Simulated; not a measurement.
# Band structure of PbSe

PbSe in the cubic space group Fm3̄m; a = 6.177 Å. The plot shows bands calculated with the r²SCAN functional (a plane-wave cutoff of 500 eV and 8 × 8 × 8 k-points). Dots are the computed points. Zero is the top of the valence band.

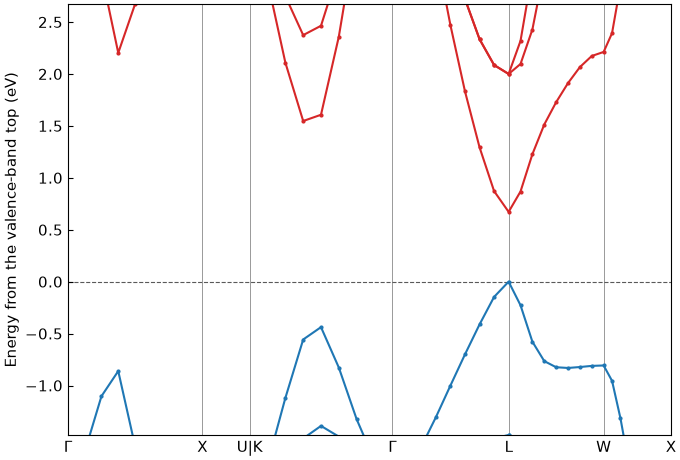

**Where on the path is the highest filled state?** At L.

**Where is the bottom of the conduction band?** At L.

**Is the gap on this path direct, and how large is it?** Direct, 0.67 eV.

No spin–orbit coupling is included, which for Pb changes the bands noticeably.

Cost of the run (SCF, dense-mesh levels and bands, from a saved state, r2SCAN, PbSe, 2 atoms, k-mesh 8×8×8, cutoff 500 eV, dense mesh 12×12×12): 3.1 s of wall time on 4 threads of Arm Neoverse V2, shared host. The earlier runs whose files it reads are not counted.
